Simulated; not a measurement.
# Nudged elastic band, with input and output: KIr12 (part 3 of 3)

The same run, continued: KIr12 (slab, 13 atoms in the cell); DFT PBEsol, scalar-relativistic, plane waves, PAW, no spin polarisation; cutoff 420 eV, 4×4×1 k-mesh, Gaussian smearing of 0.1 eV. The input holds or restrains some coordinates. It belongs to a series of runs on one base structure; here: band between the two ends.

Geometry of the input (Å; fractional positions):
```
5.4306  0.0000  0.0000
2.7153  4.7030  0.0000
0.0000  0.0000  15.4340
Ir 0.1667  0.1667  0.0648
Ir 0.6667  0.1667  0.0648
Ir 0.1667  0.6667  0.0648
Ir 0.6667  0.6667  0.0648
Ir -0.1668  0.3333  0.2058
Ir 0.3336  0.3323  0.2044
Ir -0.1677  0.8337  0.2044
Ir 0.3337  0.8337  0.2043
Ir 0.0016  -0.0039  0.3444
Ir 0.4998  -0.0002  0.3456
Ir 0.0016  0.5016  0.3445
Ir 0.4960  0.5017  0.3443
K  0.8322  0.3335  0.5265
```

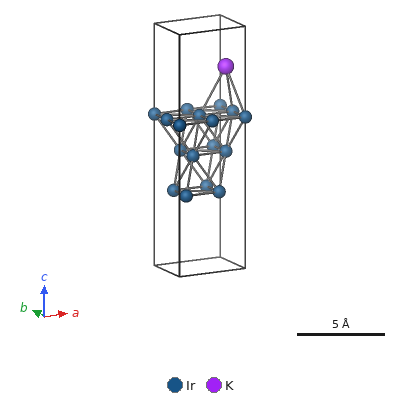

Fig. 1: The starting structure (ball-and-stick view of the cell of the calculation, with the vacuum cut short, seen slightly off an axis). An atom can appear more than once, as a periodic image.

## Output, continued
```
  k-point 0: bands = ["-83.0631", "-83.0221", "-83.0207", "-83.0041", "-82.5920", "-82.5737", "-82.5525", "-82.5524", "-82.5377", "-82.5363", "-82.5207", "-82.5199", "-40.2197", "-40.2132", "-40.2061", "-40.1518", "-40.0754", "-40.0613", "-40.0464", "-39.7680", "-39.7631", "-39.7608", "-39.7369", "-39.7341", "-39.7264", "-39.6497", "-39.6474", "-39.6442", "-39.5787", "-39.5731", "-39.3395", "-39.3151", "-39.3147", "-39.3104", "-39.2992", "-39.2988", "-39.2922", "-39.2668", "-39.2625", "-39.2593", "-39.2055", "-39.1894", "-39.1867", "-39.1853", "-39.1642", "-39.1624", "-39.1586", "-39.1575", "-21.6037", "-5.1982", "-5.1657", "-5.1630", "-0.4596", "1.5797", "1.9691", "2.2960", "2.2979", "2.3001", "2.5612", "2.5622", "2.5641", "3.0898", "3.1118", "3.1150", "3.4699", "3.4772", "3.4865", "5.0461", "5.0495", "5.0705", "5.8413", "5.8555", "5.8642", "6.0468", "6.0480", "6.1006", "6.2167", "6.4016", "6.4165", "6.4345", "6.4563", "6.4571", "6.8489", "6.8529", "7.0587", "7.1069", "7.1125", "8.0642", "8.5359", "8.5400", "8.5705", "8.5726", "8.5930", "8.6101", "8.7477", "8.7762", "9.4714", "9.4758", "9.6004", "10.0802", "10.1295", "10.1574", "10.4242", "10.4371", "10.4454", "10.6083", "10.6128", "10.6285", "10.6598", "10.6762", "10.8898", "10.8929", "10.8997", "11.0543", "11.3277", "11.3292", "11.3338", "11.4431", "11.4432", "11.4524", "12.8411", "12.9050", "12.9156", "13.2664", "13.3098", "13.3225", "13.4878", "14.5710"]
  k-point 1: bands = ["-83.0567", "-83.0261", "-83.0217", "-83.0056", "-82.5860", "-82.5685", "-82.5571", "-82.5525", "-82.5392", "-82.5379", "-82.5242", "-82.5201", "-40.1701", "-40.1628", "-40.1324", "-40.1220", "-40.0641", "-40.0514", "-40.0325", "-39.7965", "-39.7887", "-39.7165", "-39.7122", "-39.7074", "-39.6815", "-39.6760", "-39.6225", "-39.6203", "-39.6005", "-39.6000", "-39.3581", "-39.3553", "-39.3497", "-39.3464", "-39.3160", "-39.2916", "-39.2781", "-39.2642", "-39.2576", "-39.2551", "-39.2482", "-39.2456", "-39.2084", "-39.1917", "-39.1873", "-39.1846", "-39.1826", "-39.1768", "-21.6036", "-5.1976", "-5.1687", "-5.1658", "0.1280", "2.1611", "2.2898", "2.5326", "2.7573", "2.7685", "2.7879", "2.9389", "2.9501", "3.2950", "3.4038", "3.4186", "3.7561", "4.0512", "4.0720", "5.0128", "5.0375", "5.1997", "5.3450", "5.7100", "5.8494", "5.8737", "5.9769", "6.0255", "6.1038", "6.1221", "6.4950", "6.5770", "6.6124", "6.6395", "6.7411", "6.7940", "6.9151", "6.9314", "7.3458", "7.4611", "7.7442", "7.7735", "7.7990", "8.2959", "8.3190", "8.3359", "8.4892", "8.5111", "8.5460", "8.5666", "8.6467", "8.7505", "9.5128", "9.6522", "9.7097", "9.7185", "9.8701", "9.9106", "9.9289", "10.2042", "10.2572", "10.2722", "10.3163", "10.3203", "10.5443", "10.6668", "10.8970", "10.9408", "10.9617", "11.3287", "12.3476", "12.5512", "12.5631", "12.9101", "13.1664", "13.1768", "13.8954", "13.9765", "14.4303", "14.6185"]
  k-point 2: bands = ["-83.0446", "-83.0371", "-83.0218", "-83.0066", "-82.5739", "-82.5682", "-82.5611", "-82.5525", "-82.5421", "-82.5401", "-82.5275", "-82.5201", "-40.1060", "-40.0938", "-40.0925", "-40.0729", "-40.0417", "-40.0184", "-39.9145", "-39.9038", "-39.8704", "-39.8574", "-39.6616", "-39.6552", "-39.6521", "-39.6499", "-39.5756", "-39.5740", "-39.4775", "-39.4656", "-39.4506", "-39.4432", "-39.4228", "-39.4171", "-39.4082", "-39.4034", "-39.2780", "-39.2720", "-39.2546", "-39.2434", "-39.2384", "-39.2373", "-39.2281", "-39.2207", "-39.2157", "-39.1934", "-39.1883", "-39.1872", "-21.6035", "-5.1973", "-5.1731", "-5.1669", "1.4757", "1.5066", "3.0280", "3.0512", "3.3893", "3.4202", "3.4350", "3.4532", "3.5107", "3.5475", "4.1313", "4.1545", "4.4727", "4.4942", "4.6032", "4.6436", "4.9334", "4.9522", "5.0161", "5.0385", "5.4494", "5.4865", "6.0676", "6.1067", "6.3230", "6.3625", "6.3829", "6.3989", "6.4779", "6.5113", "6.6416", "6.7078", "6.8112", "6.8378", "6.8535", "6.8719", "6.8975", "6.9132", "7.0255", "7.0480", "7.7728", "7.7949", "8.0526", "8.0749", "8.2684", "8.2711", "8.5041", "8.5124", "8.6560", "8.7121", "8.8760", "8.9317", "9.1640", "9.2125", "9.3600", "9.3933", "9.5647", "9.5822", "10.2306", "10.2592", "10.7211", "10.7512", "10.9831", "11.0064", "11.5206", "11.5801", "12.4902", "12.6037", "12.9454", "12.9765", "13.3218", "13.4233", "13.9636", "14.0703", "14.6207", "14.8511"]
  k-point 9: bands = ["-83.0446", "-83.0372", "-83.0217", "-83.0066", "-82.5740", "-82.5682", "-82.5611", "-82.5525", "-82.5421", "-82.5401", "-82.5275", "-82.5201", "-40.1060", "-40.0938", "-40.0925", "-40.0730", "-40.0417", "-40.0184", "-39.9145", "-39.9039", "-39.8704", "-39.8574", "-39.6616", "-39.6552", "-39.6521", "-39.6499", "-39.5756", "-39.5740", "-39.4776", "-39.4656", "-39.4506", "-39.4432", "-39.4228", "-39.4171", "-39.4082", "-39.4034", "-39.2780", "-39.2720", "-39.2546", "-39.2434", "-39.2384", "-39.2373", "-39.2280", "-39.2207", "-39.2157", "-39.1934", "-39.1883", "-39.1872", "-21.6035", "-5.1973", "-5.1732", "-5.1669", "1.4757", "1.5066", "3.0280", "3.0512", "3.3893", "3.4202", "3.4350", "3.4532", "3.5107", "3.5475", "4.1313", "4.1545", "4.4727", "4.4942", "4.6032", "4.6435", "4.9334", "4.9521", "5.0161", "5.0385", "5.4494", "5.4865", "6.0676", "6.1067", "6.3230", "6.3626", "6.3829", "6.3990", "6.4778", "6.5113", "6.6417", "6.7078", "6.8112", "6.8379", "6.8535", "6.8719", "6.8975", "6.9131", "7.0256", "7.0480", "7.7728", "7.7949", "8.0526", "8.0749", "8.2684", "8.2710", "8.5041", "8.5124", "8.6559", "8.7122", "8.8760", "8.9318", "9.1639", "9.2125", "9.3600", "9.3933", "9.5647", "9.5822", "10.2307", "10.2592", "10.7212", "10.7512", "10.9831", "11.0064", "11.5207", "11.5801", "12.4899", "12.6036", "12.9455", "12.9765", "13.3217", "13.4234", "13.9635", "14.0703", "14.6206", "14.8515"]
this run last wrote the band of iteration 56 to [file]
--- NEB band (9 images, 56 band iterations, 2246 SCF iterations) ---
  forward barrier  = 0.022297 eV
  backward barrier = 0.022297 eV
  lagrangian_above_aufbau_ev (what the smearing adds, to first order; not taken off the barriers): saddle image -0.059261 eV, end points -0.061966 and -0.061966 eV
  climbing image's point = of a kind that is not told: the force calls were inconclusive, a negative curvature could not be distinguished from the path's own, the only one lies far off the path, or fixed occupations may fill a level only in part (lowest curvatures found: -0.05 and 0.08 eV/Å²)
  energies are F+E_penalty+E_count in eV, relative to image 0
  image     s (Å)  Δ vs image 0  max|band force component| (eV/Å)
      0    0.0000      0.000000                                 —
      1    0.5059      0.009472                          2.388e-2
      2    0.8321      0.017620                          2.898e-2
      3    1.1143      0.021377                          4.985e-2
  *   4    1.3853      0.022297                          4.403e-2
      5    1.6565      0.021398                          4.287e-2
      6    1.9388      0.017668                          3.779e-2
      7    2.2645      0.009556                          2.735e-2
      8    2.7682      0.000000                                 —
  climbing-image geometry (image 4):
  cell:  # Å, volume = 394.1876 Å³
    - [5.43058, 0.0, 0.0]
    - [2.71529, 4.70302, 0.0]
    - [0.0, 0.0, 15.43405]
  atoms:
    - { symbol: Ir, position: [0.16666669999999995, 0.16666670000000003, 0.0647918] }
    - { symbol: Ir, position: [0.6666667, 0.16666670000000003, 0.0647918] }
    - { symbol: Ir, position: [0.16666669999999995, 0.6666667, 0.0647918] }
    - { symbol: Ir, position: [0.6666667, 0.6666667, 0.0647918] }
    - { symbol: Ir, position: [-0.16588163951952759, 0.3325808625259957, 0.20519647261720597] }
    - { symbol: Ir, position: [0.3353574983749035, 0.33232001441621256, 0.20281840567526588] }
    - { symbol: Ir, position: [-0.16588210090697947, 0.8333010709047328, 0.20519538081469407] }
    - { symbol: Ir, position: [0.3344134982880109, 0.8327933998820183, 0.20571717932866063] }
    - { symbol: Ir, position: [0.0014434696024426179, -0.0007229099603171318, 0.3460106941389819] }
    - { symbol: Ir, position: [0.50075395033793, 0.0009665148343162728, 0.34505285807222746] }
    - { symbol: Ir, position: [0.006679166227328365, 0.49666524672184603, 0.3428956397887395] }
    - { symbol: Ir, position: [0.5007474230575403, 0.4982779977567253, 0.3450499488973937] }
    - { symbol: K, position: [0.7807261001390292, 0.6093897014591418, 0.5280231343910664] }
```

## The last band as extended XYZ (Å, eV, eV/Å)
```
13
Lattice="5.4306 0.0000 0.0000 2.7153 4.7030 0.0000 0.0000 0.0000 15.4340" Properties=species:S:1:pos:R:3:forces:R:3 image=0 energy=-143097.41653
Ir    1.3576    0.7838    1.0000   -0.0642   0.0366   0.0116
Ir    4.0729    0.7838    1.0000    0.0591   0.0336   0.0176
Ir    2.7153    3.1353    1.0000   -0.0054  -0.0020  -0.0538
Ir    5.4306    3.1353    1.0000    0.0001  -0.0731   0.0131
Ir   -0.0006    1.5674    3.1756   -0.0041  -0.0026   0.0000
Ir    2.7142    1.5629    3.1540    0.0025   0.0031   0.0008
Ir    1.3529    3.9207    3.1543    0.0042   0.0005   0.0011
Ir    4.0759    3.9210    3.1532   -0.0051  -0.0029   0.0080
Ir   -0.0017   -0.0184    5.3150    0.0044   0.0124  -0.0016
Ir    2.7136   -0.0008    5.3333   -0.0003   0.0002   0.0037
Ir    1.3707    2.3591    5.3163   -0.0042  -0.0022  -0.0150
Ir    4.0559    2.3595    5.3143    0.0135  -0.0032   0.0039
K     5.4248    1.5682    8.1264   -0.0005  -0.0004   0.0106
13
Lattice="5.4306 0.0000 0.0000 2.7153 4.7030 0.0000 0.0000 0.0000 15.4340" Properties=species:S:1:pos:R:3:forces:R:3 image=1 energy=-143097.40705
Ir    1.3576    0.7838    1.0000   -0.0732  -0.0102   0.0029
Ir    4.0729    0.7838    1.0000    0.0840   0.0076  -0.0343
Ir    2.7153    3.1353    1.0000    0.0282   0.0674  -0.0392
Ir    5.4306    3.1353    1.0000   -0.0078  -0.0437   0.0722
Ir    0.0020    1.5682    3.1730   -0.0008  -0.0002  -0.0001
Ir    2.7191    1.5640    3.1412    0.0000  -0.0006   0.0000
Ir    1.3581    3.9238    3.1583   -0.0007   0.0008  -0.0002
Ir    4.0774    3.9225    3.1660    0.0000   0.0003  -0.0013
Ir    0.0028   -0.0048    5.3311   -0.0005  -0.0001  -0.0002
Ir    2.7198    0.0025    5.3338   -0.0005   0.0000   0.0001
Ir    1.3830    2.3584    5.3007   -0.0009   0.0003   0.0018
Ir    4.0612    2.3554    5.3154   -0.0010   0.0003  -0.0008
K     5.6010    2.0409    8.1385   -0.0269  -0.0221  -0.0010
13
Lattice="5.4306 0.0000 0.0000 2.7153 4.7030 0.0000 0.0000 0.0000 15.4340" Properties=species:S:1:pos:R:3:forces:R:3 image=2 energy=-143097.39891
Ir    1.3576    0.7838    1.0000   -0.0762  -0.0410  -0.0092
Ir    4.0729    0.7838    1.0000    0.0920  -0.0173  -0.0585
Ir    2.7153    3.1353    1.0000    0.0351   0.0938  -0.0304
Ir    5.4306    3.1353    1.0000   -0.0049  -0.0277   0.0985
Ir    0.0027    1.5667    3.1707    0.0016   0.0010   0.0010
Ir    2.7214    1.5630    3.1348   -0.0026   0.0016   0.0008
Ir    1.3603    3.9226    3.1621    0.0001  -0.0024   0.0014
Ir    4.0779    3.9207    3.1712   -0.0009   0.0000   0.0003
Ir    0.0049   -0.0024    5.3370   -0.0001  -0.0005  -0.0005
Ir    2.7223    0.0022    5.3323   -0.0012  -0.0002  -0.0001
Ir    1.3866    2.3506    5.2954   -0.0006   0.0003  -0.0001
Ir    4.0649    2.3496    5.3176   -0.0019   0.0008  -0.0019
K     5.6864    2.3550    8.1453   -0.0405  -0.0082  -0.0013
13
Lattice="5.4306 0.0000 0.0000 2.7153 4.7030 0.0000 0.0000 0.0000 15.4340" Properties=species:S:1:pos:R:3:forces:R:3 image=3 energy=-143097.39515
Ir    1.3576    0.7838    1.0000   -0.0772  -0.0640  -0.0163
Ir    4.0729    0.7838    1.0000    0.0936  -0.0369  -0.0705
Ir    2.7153    3.1353    1.0000    0.0355   0.1047  -0.0244
Ir    5.4306    3.1353    1.0000   -0.0006  -0.0147   0.1133
Ir    0.0029    1.5653    3.1688   -0.0009  -0.0001   0.0002
Ir    2.7228    1.5627    3.1315    0.0000   0.0000  -0.0008
Ir    1.3615    3.9206    3.1649   -0.0003   0.0004   0.0007
Ir    4.0779    3.9185    3.1741   -0.0005  -0.0001  -0.0008
Ir    0.0059   -0.0026    5.3396   -0.0006   0.0000   0.0002
Ir    2.7231    0.0028    5.3296   -0.0005   0.0003  -0.0004
Ir    1.3871    2.3427    5.2929   -0.0007   0.0002   0.0023
Ir    4.0688    2.3454    5.3212   -0.0015  -0.0002  -0.0016
K     5.7774    2.6218    8.1486   -0.0464   0.0105  -0.0019
13
Lattice="5.4306 0.0000 0.0000 2.7153 4.7030 0.0000 0.0000 0.0000 15.4340" Properties=species:S:1:pos:R:3:forces:R:3 image=4 energy=-143097.39423
Ir    1.3576    0.7838    1.0000   -0.0766  -0.0782  -0.0205
Ir    4.0729    0.7838    1.0000    0.0897  -0.0517  -0.0749
Ir    2.7153    3.1353    1.0000    0.0295   0.1055  -0.0206
Ir    5.4306    3.1353    1.0000    0.0053  -0.0031   0.1183
Ir    0.0022    1.5641    3.1670    0.0000   0.0007   0.0006
Ir    2.7235    1.5629    3.1303   -0.0006   0.0003  -0.0011
Ir    1.3618    3.9190    3.1670   -0.0006  -0.0003   0.0006
Ir    4.0773    3.9166    3.1750    0.0001   0.0000  -0.0005
Ir    0.0059   -0.0034    5.3403   -0.0003   0.0002   0.0004
Ir    2.7220    0.0045    5.3256   -0.0006   0.0007  -0.0011
Ir    1.3849    2.3358    5.2923   -0.0008   0.0005   0.0021
Ir    4.0723    2.3434    5.3255   -0.0009   0.0002  -0.0010
K     5.8945    2.8660    8.1495   -0.0441   0.0254  -0.0022
13
Lattice="5.4306 0.0000 0.0000 2.7153 4.7030 0.0000 0.0000 0.0000 15.4340" Properties=species:S:1:pos:R:3:forces:R:3 image=5 energy=-143097.39513
Ir    1.3576    0.7838    1.0000   -0.0729  -0.0830  -0.0243
Ir    4.0729    0.7838    1.0000    0.0788  -0.0625  -0.0707
Ir    2.7153    3.1353    1.0000    0.0169   0.0988  -0.0163
Ir    5.4306    3.1353    1.0000    0.0124   0.0077   0.1135
Ir    0.0007    1.5636    3.1649   -0.0002   0.0006   0.0007
Ir    2.7234    1.5637    3.1314   -0.0002   0.0003  -0.0010
Ir    1.3612    3.9179    3.1688   -0.0006   0.0002   0.0003
Ir    4.0760    3.9152    3.1741    0.0001   0.0002  -0.0007
Ir    0.0052   -0.0038    5.3396   -0.0003   0.0005   0.0003
Ir    2.7185    0.0066    5.3212   -0.0006   0.0012  -0.0015
Ir    1.3800    2.3305    5.2929   -0.0007   0.0007   0.0021
Ir    4.0744    2.3433    5.3295   -0.0003   0.0005  -0.0004
K     6.0472    3.0898    8.1487   -0.0324   0.0349  -0.0019
13
Lattice="5.4306 0.0000 0.0000 2.7153 4.7030 0.0000 0.0000 0.0000 15.4340" Properties=species:S:1:pos:R:3:forces:R:3 image=6 energy=-143097.39886
Ir    1.3576    0.7838    1.0000   -0.0638  -0.0775  -0.0303
Ir    4.0729    0.7838    1.0000    0.0612  -0.0710  -0.0585
Ir    2.7153    3.1353    1.0000   -0.0024   0.0866  -0.0092
Ir    5.4306    3.1353    1.0000    0.0214   0.0180   0.0987
Ir   -0.0015    1.5636    3.1621    0.0013   0.0008   0.0011
Ir    2.7223    1.5647    3.1348   -0.0018   0.0012   0.0005
Ir    1.3598    3.9173    3.1707   -0.0001  -0.0011   0.0008
Ir    4.0741    3.9141    3.1712   -0.0004   0.0006  -0.0001
Ir    0.0045   -0.0031    5.3370    0.0002   0.0004  -0.0004
Ir    2.7129    0.0079    5.3176   -0.0013   0.0013  -0.0018
Ir    1.3730    2.3268    5.2954   -0.0005   0.0006   0.0006
Ir    4.0746    2.3443    5.3323   -0.0004   0.0010  -0.0001
K     6.2327    3.3022    8.1453   -0.0133   0.0391  -0.0013
13
Lattice="5.4306 0.0000 0.0000 2.7153 4.7030 0.0000 0.0000 0.0000 15.4340" Properties=species:S:1:pos:R:3:forces:R:3 image=7 energy=-143097.40697
Ir    1.3576    0.7838    1.0000   -0.0445  -0.0584  -0.0391
Ir    4.0729    0.7838    1.0000    0.0356  -0.0765  -0.0346
Ir    2.7153    3.1353    1.0000   -0.0276   0.0686   0.0028
Ir    5.4306    3.1353    1.0000    0.0338   0.0285   0.0724
Ir   -0.0037    1.5649    3.1584   -0.0009   0.0003  -0.0001
Ir    2.7204    1.5662    3.1412    0.0004   0.0004   0.0000
Ir    1.3582    3.9172    3.1730   -0.0002   0.0007   0.0000
Ir    4.0723    3.9137    3.1660   -0.0003  -0.0002  -0.0012
Ir    0.0056   -0.0001    5.3311   -0.0002   0.0005  -0.0002
Ir    2.7061    0.0082    5.3154   -0.0008   0.0007  -0.0009
Ir    1.3644    2.3261    5.3006   -0.0007   0.0006   0.0017
Ir    4.0731    2.3463    5.3338   -0.0003   0.0004   0.0001
K     6.4618    3.5329    8.1385    0.0056   0.0344  -0.0010
13
Lattice="5.4306 0.0000 0.0000 2.7153 4.7030 0.0000 0.0000 0.0000 15.4340" Properties=species:S:1:pos:R:3:forces:R:3 image=8 energy=-143097.41653
Ir    1.3576    0.7838    1.0000   -0.0054  -0.0019  -0.0538
Ir    4.0729    0.7838    1.0000    0.0001  -0.0731   0.0131
Ir    2.7153    3.1353    1.0000   -0.0642   0.0366   0.0116
Ir    5.4306    3.1353    1.0000    0.0591   0.0336   0.0176
Ir   -0.0047    1.5692    3.1543    0.0042   0.0005   0.0011
Ir    2.7182    1.5695    3.1532   -0.0051  -0.0029   0.0080
Ir    1.3570    3.9189    3.1756   -0.0041  -0.0026   0.0000
Ir    4.0718    3.9144    3.1540    0.0025   0.0031   0.0008
Ir    0.0131    0.0076    5.3163   -0.0042  -0.0022  -0.0150
Ir    2.6983    0.0080    5.3143    0.0135  -0.0032   0.0039
Ir    1.3560    2.3331    5.3150    0.0044   0.0124  -0.0016
Ir    4.0713    2.3507    5.3333   -0.0003   0.0002   0.0037
K     6.7824    3.9197    8.1264   -0.0005  -0.0004   0.0106
```

## Summary

| quantity | value |
| --- | --- |
| outcome | converged under the restraints of the input |
| highest image above the start | 0.022 eV |
| highest image above the end | 0.022 eV |
| electrons treated | 213 |
| wall time | 28 min (CPU time 1.6 h) |
| peak memory | 4.3 GiB |

Spin–orbit coupling is left out, which matters for Ir.

Hardware: 4 threads of Intel Xeon 6975P-C (Granite Rapids). The host was shared, and the program was a development build.
